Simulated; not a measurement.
# Copper, beta-Sn type under LDA: from relaxation to bulk modulus, part 2 of 2

Aim: take copper in the beta-Sn type structure, relax it, solve it on a dense k-mesh, switch on spin-orbit coupling, then scale the cell to 7 volumes from 88 to 112 % of the relaxed one and try a fit of the equation of state. The k-meshes are 14×14×10 for the relaxation; 27×27×13 for the dense run; 16×16×8 for spin-orbit coupling; 18×18×9 for the volumes.

DFT, LDA (PW92), plane waves (420 eV) with PAW, scalar-relativistic. Earlier steps stand in the parts before.

### 4 Spin-orbit coupling switched on

input.yaml

```yaml
crystal:
  lattice:
    - [-1.6719164294, 1.3774320326, 1.2260187265]
    - [1.3774320326, -1.6719164294, 1.2260187265]
    - [3.1280172397, 3.1280172397, -1.7653674385]
  atoms:
    - { symbol: Cu, position: [0.9586702959, 0.0413297041, 1.0] }
    - { symbol: Cu, position: [0.7913297041, 0.2086702959, 0.5] }
hamiltonian:
  xc: lda
  pseudopotentials:
    kind: paw_fr
    paw:
      Cu: "pseudopotentials/Cu.paw"
basis:
  ecutwfc: 420
  fft_grid_basis: typed
kpoints:
  mp_grid: { grid: [16, 16, 8], shift: [0, 0, 0] }
magnetization:
  noncollinear: true
  spin_orbit: true
scf:
  occupations: { method: fermi_dirac, width: 0.1 }
```

Standard output, shortened:

```text
Warning: <dir> the record states the generating functional pbe (its physics header spells it `PBE`), which answers neither for hamiltonian.xc's functional nor for the lda family's — results may be inconsistent (PPs are generated against a specific XC)
Warning: RAYON_NUM_THREADS=2 ignored (pool sized by the plan → 2); use --threads N
[...]
Pseudopotentials: kind: paw_fr
Pseudopotential: Cu, paw_fr, valence charge 19, recommended cutoff 420 eV (normal), <dir>
Functional definition: SPW92
[...]
non-collinear run that drives no moment, with spin-orbit: no starting moment large enough to seed its density (crystal.atoms[].spin), no starting occupations that ask for one, no magnetisation constraint and no magnetic field, so the semilocal B_xc is pinned to zero
Crystal: 2 atoms, lattice volume = 21.803 Å³
Basis set: ecut = 420 eV, 391 PW (Γ)
Bands: 46, of which v1, the nominal top of the filled ones, is band 38 counted from 1 (37 counted from 0)
Symmetry: 4 space group operations + 4 with time reversal
Magnetic group: BNS 15.86 (UNI 93), of the structure as read, at distance tolerance 2.8e-5 Å
k-points: 554 of 2048
Projection manifold: j_resolved (fully-relativistic pseudo-atomic orbitals)
[...]
SCF iter   1: F=—  HF=-13114.504527 eV  |F-HF|=—  |Δ(HF+E_count)|=         —  Δρ=3.04e-1  dr2=1.19e1  dr2_m=0.00e0 (ungated)  ethr=3.10e-3  |M|=0.00e0 ∫|m|=0.00e0 μB  |m|>n=0.0e0 m-floor=0.0e0 τ_xc=0.0e0  β_m=0.30  ⟨swp⟩=6.7  Hψ=58124  notcnv=0  defer=234
[...]
SCF iter   8: F=-13112.133277 eV  HF=-13112.133277 eV  |F-HF|=3.64e-12  |Δ(HF+E_count)|=   2.00e-9  Δρ=2.24e-7  dr2=4.69e-12  dr2_m=0.00e0 (ungated)  ethr=2.02e-11  |M|=0.00e0 ∫|m|=0.00e0 μB  |m|>n=0.0e0 m-floor=0.0e0 τ_xc=0.0e0  ⟨swp⟩=1.0  Hψ=36098  notcnv=0
[...]
SCF converged after 8 iterations
Magnetization: |M| = 0.0000 μB,  M = (+0.0000, +0.0000, +0.0000) μB
Absolute magnetization: 0.0000 μB (∫|m|)
  site 0: m = (+0.0000, +0.0000, +0.0000) μB, |m| = 0.0000 μB  (R = 1.03 Å)
  site 1: m = (+0.0000, +0.0000, +0.0000) μB, |m| = 0.0000 μB  (R = 1.03 Å)
Free energy (F): -13112.133277 eV
[...]
E sigma→0 (E₀):  -13112.120990 eV
Entropy (-TS):   -0.024573 eV (-12.287 meV/atom)
Fermi energy:    18.094346 eV
[...]
```

Run time: 21 s. Hardware: 2 threads of Intel Xeon 6975P-C (Granite Rapids), shared host; peak memory 1 GiB.

With and without spin-orbit coupling:

|  | scalar-relativistic | with spin-orbit coupling |
| --- | --- | --- |
| k-mesh | 27×27×13 | 16×16×8 |
| gap on the mesh | none (levels filled in part) | none (levels filled in part) |

The meshes differ, so small differences between the columns need not come from spin-orbit coupling.

### 5 Volume × 0.88

input.yaml

```yaml
crystal:
  lattice:
    - [-1.6021707158, 1.3199710386, 1.1748740942]
    - [1.3199710386, -1.6021707158, 1.1748740942]
    - [2.9975287831, 2.9975287831, -1.69172332]
  atoms:
    - { symbol: Cu, position: [0.9586702959, 0.0413297041, 1.0] }
    - { symbol: Cu, position: [0.7913297041, 0.2086702959, 0.5] }
hamiltonian:
  xc: lda
  pseudopotentials:
    kind: paw
    paw:
      Cu: "pseudopotentials/Cu.paw"
basis:
  ecutwfc: 420
  fft_grid_basis: typed
kpoints:
  mp_grid: { grid: [18, 18, 9], shift: [0, 0, 0] }
magnetization:
  spin_polarized: false
scf:
  occupations: { method: fermi_dirac, width: 0.1 }
  lower_state_search: "off"
output:
  stress: true
```

Standard output, shortened:

```text
Warning: <dir> the record states the generating functional pbe (its physics header spells it `PBE`), which answers neither for hamiltonian.xc's functional nor for the lda family's — results may be inconsistent (PPs are generated against a specific XC)
Warning: RAYON_NUM_THREADS=2 ignored (pool sized by the plan → 2); use --threads N
[...]
[... 3 set-up lines as earlier in the session ...]
[...]
Crystal: 2 atoms, lattice volume = 19.187 Å³
Basis set: ecut = 420 eV, 373 PW (Γ)
Bands: 23, of which v1, the nominal top of the filled ones, is band 19 counted from 1 (18 counted from 0)
[... 1 set-up line as earlier in the session ...]
Space group: C2/c (ITA 15), of the structure as read, at distance tolerance 2.7e-5 Å
k-points: 775 of 2916
[...]
SCF iter   1: F=—  HF=-13111.210236 eV  |F-HF|=—  |Δ(HF+E_count)|=         —  Δρ=2.50e-2  dr2=5.18e-2  ethr=1.77e-3  ⟨swp⟩=5.6  Hψ=68555  notcnv=0
[...]
SCF iter   6: F=-13111.196352 eV  HF=-13111.196352 eV  |F-HF|=3.27e-11  |Δ(HF+E_count)|=   1.03e-8  Δρ=1.55e-7  dr2=8.24e-13  ethr=3.11e-11  ⟨swp⟩=3.2  Hψ=75880  notcnv=0
[...]
SCF converged after 6 iterations
Free energy (F): -13111.196352 eV
[...]
E sigma→0 (E₀):  -13111.185775 eV
Entropy (-TS):   -0.021155 eV (-10.577 meV/atom)
Fermi energy:    21.306440 eV
[...]
--- Stress (GPa, compression-positive) ---
       32.991458       0.343419       0.024145
        0.343419      32.991458       0.024145
        0.024145       0.024145      32.481267
  P = ⅓ Tr σ = 32.8214 GPa (328.214 kbar)
```

It took 4.3 s on 2 threads of Intel Xeon 6975P-C (Granite Rapids), shared host; peak memory 0.56 GiB.

### 6 Volume × 0.92

Changes to input.yaml since step 5:

```diff
@@ -2,5 +2,5 @@
   lattice:
-    - [-1.6021707158, 1.3199710386, 1.1748740942]
-    - [1.3199710386, -1.6021707158, 1.1748740942]
-    - [2.9975287831, 2.9975287831, -1.69172332]
+    - [-1.6260872376, 1.3396750038, 1.1924121141]
+    - [1.3396750038, -1.6260872376, 1.1924121141]
+    - [3.0422746155, 3.0422746155, -1.7169766449]
   atoms:
```

Standard output, shortened:

```text
Warning: <dir> the record states the generating functional pbe (its physics header spells it `PBE`), which answers neither for hamiltonian.xc's functional nor for the lda family's — results may be inconsistent (PPs are generated against a specific XC)
Warning: RAYON_NUM_THREADS=2 ignored (pool sized by the plan → 2); use --threads N
[...]
[... 3 set-up lines as earlier in the session ...]
[...]
Crystal: 2 atoms, lattice volume = 20.059 Å³
Basis set: ecut = 420 eV, 379 PW (Γ)
Bands: 23, of which v1, the nominal top of the filled ones, is band 19 counted from 1 (18 counted from 0)
[... 2 set-up lines as earlier in the session ...]
k-points: 775 of 2916
[...]
SCF iter   1: F=—  HF=-13111.350881 eV  |F-HF|=—  |Δ(HF+E_count)|=         —  Δρ=2.50e-2  dr2=5.48e-2  ethr=1.77e-3  ⟨swp⟩=5.7  Hψ=67981  notcnv=0
[...]
SCF iter   6: F=-13111.336295 eV  HF=-13111.336295 eV  |F-HF|=5.46e-12  |Δ(HF+E_count)|=  4.78e-10  Δρ=6.64e-7  dr2=2.39e-11  ethr=3.47e-12  ⟨swp⟩=2.4  Hψ=64535  notcnv=0
[...]
SCF converged after 6 iterations
Free energy (F): -13111.336295 eV
[...]
E sigma→0 (E₀):  -13111.325389 eV
Entropy (-TS):   -0.021813 eV (-10.906 meV/atom)
Fermi energy:    20.137619 eV
[...]
--- Stress (GPa, compression-positive) ---
       19.300553       0.316263       0.025274
        0.316263      19.300553       0.025274
        0.025274       0.025274      18.850496
  P = ⅓ Tr σ = 19.1505 GPa (191.505 kbar)
```

Run time: 4.6 s. Hardware: 2 threads of Intel Xeon 6975P-C (Granite Rapids), shared host; peak memory 0.57 GiB.

### 7 Volume × 0.96

Changes to input.yaml since step 6:

```diff
@@ -2,5 +2,5 @@
   lattice:
-    - [-1.6260872376, 1.3396750038, 1.1924121141]
-    - [1.3396750038, -1.6260872376, 1.1924121141]
-    - [3.0422746155, 3.0422746155, -1.7169766449]
+    - [-1.6493201942, 1.3588158042, 1.2094488746]
+    - [1.3588158042, -1.6493201942, 1.2094488746]
+    - [3.0857415541, 3.0857415541, -1.741508197]
   atoms:
```

Standard output, shortened:

```text
Warning: <dir> the record states the generating functional pbe (its physics header spells it `PBE`), which answers neither for hamiltonian.xc's functional nor for the lda family's — results may be inconsistent (PPs are generated against a specific XC)
Warning: RAYON_NUM_THREADS=2 ignored (pool sized by the plan → 2); use --threads N
[...]
[... 3 set-up lines as earlier in the session ...]
[...]
Crystal: 2 atoms, lattice volume = 20.931 Å³
Basis set: ecut = 420 eV, 391 PW (Γ)
Bands: 23, of which v1, the nominal top of the filled ones, is band 19 counted from 1 (18 counted from 0)
[... 2 set-up lines as earlier in the session ...]
k-points: 775 of 2916
[...]
SCF iter   1: F=—  HF=-13111.425224 eV  |F-HF|=—  |Δ(HF+E_count)|=         —  Δρ=2.49e-2  dr2=5.75e-2  ethr=1.77e-3  ⟨swp⟩=5.6  Hψ=66941  notcnv=0
[...]
SCF iter   6: F=-13111.410112 eV  HF=-13111.410112 eV  |F-HF|=0.00e0  |Δ(HF+E_count)|=  4.95e-10  Δρ=5.20e-7  dr2=1.78e-11  ethr=2.91e-12  ⟨swp⟩=1.9  Hψ=57423  notcnv=0
[...]
SCF converged after 6 iterations
Free energy (F): -13111.410112 eV
[...]
E sigma→0 (E₀):  -13111.398886 eV
Entropy (-TS):   -0.022452 eV (-11.226 meV/atom)
Fermi energy:    19.070061 eV
[...]
--- Stress (GPa, compression-positive) ---
        8.536655       0.302138       0.027078
        0.302138       8.536655       0.027078
        0.027078       0.027078       8.141233
  P = ⅓ Tr σ = 8.4048 GPa (84.048 kbar)
```

Run time: 4.5 s. Hardware: 2 threads of Intel Xeon 6975P-C (Granite Rapids), shared host; peak memory 0.57 GiB.

### 8 Volume × 1.0

Changes to input.yaml since step 7:

```diff
@@ -2,5 +2,5 @@
   lattice:
-    - [-1.6493201942, 1.3588158042, 1.2094488746]
-    - [1.3588158042, -1.6493201942, 1.2094488746]
-    - [3.0857415541, 3.0857415541, -1.741508197]
+    - [-1.6719164294, 1.3774320326, 1.2260187265]
+    - [1.3774320326, -1.6719164294, 1.2260187265]
+    - [3.1280172397, 3.1280172397, -1.7653674385]
   atoms:
@@ -26 +26,5 @@
   stress: true
+  write_density: true
+  write_potential: true
+  elf: true
+  volumetric_format: npy
```

Standard output, shortened:

```text
Warning: <dir> the record states the generating functional pbe (its physics header spells it `PBE`), which answers neither for hamiltonian.xc's functional nor for the lda family's — results may be inconsistent (PPs are generated against a specific XC)
Warning: RAYON_NUM_THREADS=2 ignored (pool sized by the plan → 2); use --threads N
[...]
[... 3 set-up lines as earlier in the session ...]
[...]
Crystal: 2 atoms, lattice volume = 21.803 Å³
Basis set: ecut = 420 eV, 391 PW (Γ)
Bands: 23, of which v1, the nominal top of the filled ones, is band 19 counted from 1 (18 counted from 0)
[... 2 set-up lines as earlier in the session ...]
k-points: 775 of 2916
[...]
SCF iter   1: F=—  HF=-13111.447314 eV  |F-HF|=—  |Δ(HF+E_count)|=         —  Δρ=2.48e-2  dr2=5.98e-2  ethr=1.77e-3  ⟨swp⟩=5.4  Hψ=66168  notcnv=0
[...]
SCF iter   6: F=-13111.431926 eV  HF=-13111.431926 eV  |F-HF|=7.28e-12  |Δ(HF+E_count)|=   1.45e-9  Δρ=4.17e-7  dr2=8.39e-12  ethr=1.73e-12  ⟨swp⟩=4.4  Hψ=99158  notcnv=0
[...]
SCF converged after 6 iterations
Free energy (F): -13111.431926 eV
[...]
E sigma→0 (E₀):  -13111.420414 eV
Entropy (-TS):   -0.023024 eV (-11.512 meV/atom)
Fermi energy:    18.091601 eV
[...]
--- Stress (GPa, compression-positive) ---
        0.069253       0.294524       0.029524
        0.294524       0.069253       0.029524
        0.029524       0.029524      -0.284434
  P = ⅓ Tr σ = -0.0486 GPa (-0.486 kbar)
--- Band table (eV; the first three rows and the last of 775) ---
  k-point 0: bands = ["-93.8272", "-93.8063", "-51.7077", "-51.5815", "-51.5813", "-51.5594", "-51.5588", "-51.5571", "8.0710", "12.5089", "14.8083", "14.8769", "14.8875", "15.1191", "15.1248", "15.4504", "15.4587", "16.3117", "16.3171", "16.8513", "22.2421", "40.2467", "40.8053"]
[...]
```

Wall time 6.1 s (2 threads of Intel Xeon 6975P-C (Granite Rapids), shared host); peak memory 0.59 GiB.

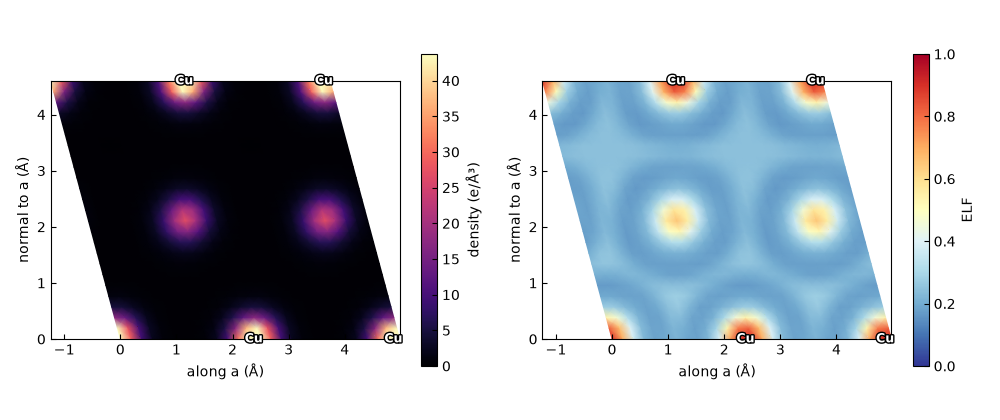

Density (left) and ELF (right) in a lattice plane of the grid's cell (edges 2.49 and 4.76 Å, at 0.041 of the third edge), which holds Cu. Only atoms in the plane are labelled; the density scale stops at 43.73 e/Å³. Both are smooth fields of the valence electrons: close to the nuclei they are not physical.

### 9 Volume × 1.04

Changes to input.yaml since step 8:

```diff
@@ -2,5 +2,5 @@
   lattice:
-    - [-1.6719164294, 1.3774320326, 1.2260187265]
-    - [1.3774320326, -1.6719164294, 1.2260187265]
-    - [3.1280172397, 3.1280172397, -1.7653674385]
+    - [-1.6939178529, 1.395558217, 1.242152402]
+    - [1.395558217, -1.6939178529, 1.242152402]
+    - [3.1691800817, 3.1691800817, -1.7885986216]
   atoms:
```

Standard output, shortened:

```text
Warning: <dir> the record states the generating functional pbe (its physics header spells it `PBE`), which answers neither for hamiltonian.xc's functional nor for the lda family's — results may be inconsistent (PPs are generated against a specific XC)
Warning: RAYON_NUM_THREADS=2 ignored (pool sized by the plan → 2); use --threads N
[...]
[... 3 set-up lines as earlier in the session ...]
[...]
Crystal: 2 atoms, lattice volume = 22.675 Å³
Basis set: ecut = 420 eV, 451 PW (Γ)
Bands: 23, of which v1, the nominal top of the filled ones, is band 19 counted from 1 (18 counted from 0)
[... 2 set-up lines as earlier in the session ...]
k-points: 775 of 2916
[...]
SCF iter   1: F=—  HF=-13111.428394 eV  |F-HF|=—  |Δ(HF+E_count)|=         —  Δρ=2.46e-2  dr2=6.19e-2  ethr=1.77e-3  ⟨swp⟩=4.9  Hψ=65366  notcnv=0
[...]
SCF iter   6: F=-13111.412839 eV  HF=-13111.412839 eV  |F-HF|=0.00e0  |Δ(HF+E_count)|=   4.27e-9  Δρ=3.45e-7  dr2=7.40e-12  ethr=8.31e-12  ⟨swp⟩=4.5  Hψ=100538  notcnv=0
[...]
SCF converged after 6 iterations
Free energy (F): -13111.412839 eV
[...]
E sigma→0 (E₀):  -13111.401094 eV
Entropy (-TS):   -0.023490 eV (-11.745 meV/atom)
Fermi energy:    17.191745 eV
[...]
--- Stress (GPa, compression-positive) ---
       -6.587506       0.290204       0.032754
        0.290204      -6.587506       0.032754
        0.032754       0.032754      -6.912947
  P = ⅓ Tr σ = -6.6960 GPa (-66.960 kbar)
--- Band table (eV; the first three rows and the last of 775) ---
  k-point 0: bands = ["-94.6195", "-94.6022", "-52.4904", "-52.3825", "-52.3824", "-52.3633", "-52.3630", "-52.3610", "7.4883", "11.8523", "14.0447", "14.1103", "14.1202", "14.3372", "14.3426", "14.6492", "14.6573", "15.4608", "15.4658", "16.0763", "21.1328", "39.0326", "39.2974"]
[...]
```

It took 6.2 s on 2 threads of Intel Xeon 6975P-C (Granite Rapids), shared host; peak memory 0.61 GiB.

### 10 Volume × 1.08

Changes to input.yaml since step 9:

```diff
@@ -2,5 +2,5 @@
   lattice:
-    - [-1.6939178529, 1.395558217, 1.242152402]
-    - [1.395558217, -1.6939178529, 1.242152402]
-    - [3.1691800817, 3.1691800817, -1.7885986216]
+    - [-1.7153621275, 1.4132253864, 1.2578775195]
+    - [1.4132253864, -1.7153621275, 1.2578775195]
+    - [3.2093005444, 3.2093005444, -1.8112415142]
   atoms:
```

Standard output, shortened:

```text
Warning: <dir> the record states the generating functional pbe (its physics header spells it `PBE`), which answers neither for hamiltonian.xc's functional nor for the lda family's — results may be inconsistent (PPs are generated against a specific XC)
Warning: RAYON_NUM_THREADS=2 ignored (pool sized by the plan → 2); use --threads N
[...]
[... 3 set-up lines as earlier in the session ...]
[...]
Crystal: 2 atoms, lattice volume = 23.548 Å³
Basis set: ecut = 420 eV, 463 PW (Γ)
Bands: 23, of which v1, the nominal top of the filled ones, is band 19 counted from 1 (18 counted from 0)
[... 1 set-up line as earlier in the session ...]
Space group: C2/c (ITA 15), of the structure as read, at distance tolerance 2.9e-5 Å
k-points: 775 of 2916
[...]
SCF iter   1: F=—  HF=-13111.377296 eV  |F-HF|=—  |Δ(HF+E_count)|=         —  Δρ=2.45e-2  dr2=6.38e-2  ethr=1.77e-3  ⟨swp⟩=4.7  Hψ=65005  notcnv=0
[...]
SCF iter   6: F=-13111.361609 eV  HF=-13111.361609 eV  |F-HF|=3.46e-11  |Δ(HF+E_count)|=   7.80e-9  Δρ=4.54e-7  dr2=1.61e-11  ethr=2.31e-11  ⟨swp⟩=5.0  Hψ=103586  notcnv=0
[...]
SCF converged after 6 iterations
Free energy (F): -13111.361609 eV
[...]
E sigma→0 (E₀):  -13111.349693 eV
Entropy (-TS):   -0.023832 eV (-11.916 meV/atom)
Fermi energy:    16.361396 eV
[...]
--- Stress (GPa, compression-positive) ---
      -11.811664       0.287005       0.035816
        0.287005     -11.811664       0.035816
        0.035816       0.035816     -12.116550
  P = ⅓ Tr σ = -11.9133 GPa (-119.133 kbar)
--- Band table (eV; the first three rows and the last of 775) ---
  k-point 0: bands = ["-95.3527", "-95.3382", "-53.2158", "-53.1231", "-53.1230", "-53.1064", "-53.1062", "-53.1042", "6.9530", "11.2438", "13.3368", "13.3997", "13.4091", "13.6129", "13.6180", "13.9074", "13.9151", "14.6738", "14.6784", "15.3612", "20.1081", "37.8644", "37.9285"]
[...]
```

Run time: 6.5 s. Hardware: 2 threads of Intel Xeon 6975P-C (Granite Rapids), shared host; peak memory 0.62 GiB.

### 11 Volume × 1.12

Changes to input.yaml since step 10:

```diff
@@ -2,5 +2,5 @@
   lattice:
-    - [-1.7153621275, 1.4132253864, 1.2578775195]
-    - [1.4132253864, -1.7153621275, 1.2578775195]
-    - [3.2093005444, 3.2093005444, -1.8112415142]
+    - [-1.7362832397, 1.430461541, 1.2732190012]
+    - [1.430461541, -1.7362832397, 1.2732190012]
+    - [3.2484422135, 3.2484422135, -1.8333320024]
   atoms:
@@ -26,5 +26 @@
   stress: true
-  write_density: true
-  write_potential: true
-  elf: true
-  volumetric_format: npy
```

Standard output, shortened:

```text
Warning: <dir> the record states the generating functional pbe (its physics header spells it `PBE`), which answers neither for hamiltonian.xc's functional nor for the lda family's — results may be inconsistent (PPs are generated against a specific XC)
Warning: RAYON_NUM_THREADS=2 ignored (pool sized by the plan → 2); use --threads N
[...]
[... 3 set-up lines as earlier in the session ...]
[...]
Crystal: 2 atoms, lattice volume = 24.420 Å³
Basis set: ecut = 420 eV, 465 PW (Γ)
Bands: 23, of which v1, the nominal top of the filled ones, is band 19 counted from 1 (18 counted from 0)
[... 2 set-up lines as earlier in the session ...]
k-points: 775 of 2916
[...]
SCF iter   1: F=—  HF=-13111.300999 eV  |F-HF|=—  |Δ(HF+E_count)|=         —  Δρ=2.43e-2  dr2=6.56e-2  ethr=1.77e-3  ⟨swp⟩=4.7  Hψ=65111  notcnv=0
[...]
SCF iter   6: F=-13111.285193 eV  HF=-13111.285193 eV  |F-HF|=1.09e-11  |Δ(HF+E_count)|=  3.89e-10  Δρ=7.88e-7  dr2=4.84e-11  ethr=4.24e-12  ⟨swp⟩=1.9  Hψ=58933  notcnv=0
[...]
SCF converged after 6 iterations
Free energy (F): -13111.285193 eV
[...]
E sigma→0 (E₀):  -13111.273166 eV
Entropy (-TS):   -0.024055 eV (-12.028 meV/atom)
Fermi energy:    15.592700 eV
[...]
--- Stress (GPa, compression-positive) ---
      -15.897819       0.284696       0.038520
        0.284696     -15.897819       0.038520
        0.038520       0.038520     -16.185191
  P = ⅓ Tr σ = -15.9936 GPa (-159.936 kbar)
```

Run time: 4.8 s. Hardware: 2 threads of Intel Xeon 6975P-C (Granite Rapids), shared host; peak memory 0.61 GiB.

### 12 Energy and pressure against volume

All volumes keep the relaxed shape and fractional coordinates.

| V (Å³/atom) | E − E₀ (meV/atom) | P from the stress (GPa) | P from the fit (GPa) |
| --- | --- | --- | --- |
| 9.593 | 117.3 | 32.82 | 32.79 |
| 10.030 | 47.5 | 19.15 | 19.08 |
| 10.466 | 10.8 | 8.40 | 8.34 |
| 10.902 | 0.0 | -0.05 | -0.10 |
| 11.338 | 9.7 | -6.70 | -6.73 |
| 11.774 | 35.4 | -11.91 | -11.94 |
| 12.210 | 73.6 | -15.99 | -16.02 |

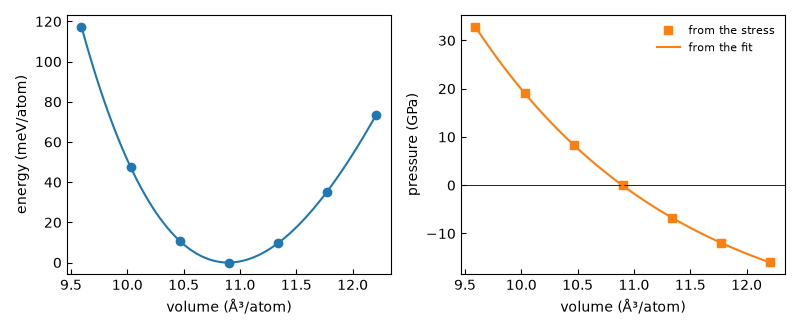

Energy and pressure against volume; the lines are the Birch-Murnaghan fit.

A third-order Birch-Murnaghan fit gives V₀ = 10.896 Å³/atom, B₀ = 187 GPa and B₀′ = 5.0; it misses no point by more than 0.01 meV/atom.

### 13 What came out

This closing draws on all 2 parts.

| quantity | value |
| --- | --- |
| space group (spins left aside) | P6_3/mmc (No. 194) |
| conventional cell | a = 2.488 Å, c = 4.066 Å (c/a = 1.634) |
| volume | 10.902 Å³/atom |
| shortest distance | 2.487 Å |
| gap on the mesh | none (levels filled in part) |
| relative to fcc | +9 meV/atom |
| V₀, B₀, B₀′ | 10.896 Å³/atom, 187 GPa, 5.0 |

In words: The relaxation shrank the cell by 12.1 % in volume. What began as beta-Sn type has relaxed into hcp. What follows belongs to that structure, not to the type named at the start. The mesh has less symmetry than the lattice, which may have let the distortion in. Against the reference form of copper (fcc, computed apart with the same settings) it stands 9 meV/atom higher. No gap shows: it is a metal or semimetal at this level. The total energy of the spin-orbit run lies -0.35 eV/atom from the scalar one, but the two kinds of run don't share a zero of energy: only differences within one kind count. The fitted modulus is 187 GPa; letting shape and positions relax at each volume could only lower it.
